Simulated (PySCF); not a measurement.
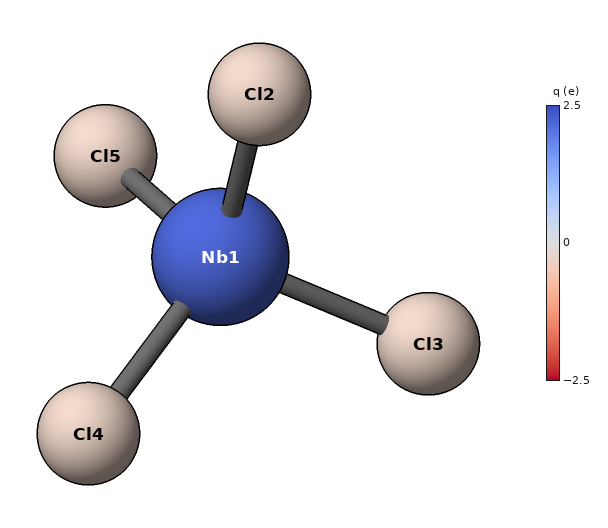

Atoms are coloured by their atomic polar tensor charges. The species has charge +1 and is a spin singlet. The computed structure is the end point of a B3LYP/def2-SVP with core potentials optimisation. Level of theory: RKS-based B3LYP, Nb def2-SVP with ECP28, Cl def2-SVP; scalar-relativistic core potentials; density fitting (PySCF 2.14.0).

List the atomic polar tensor charges.

```
atom  value (e)
 Nb1       2.17
 Cl2      −0.29
 Cl3      −0.29
 Cl4      −0.29
 Cl5      −0.29
```

The search tried a few shapes and spins; others may lie lower.

Timing: the PySCF run behind this (5 atoms in its input) took 16 s of wall time on 4 threads (processor not recorded).
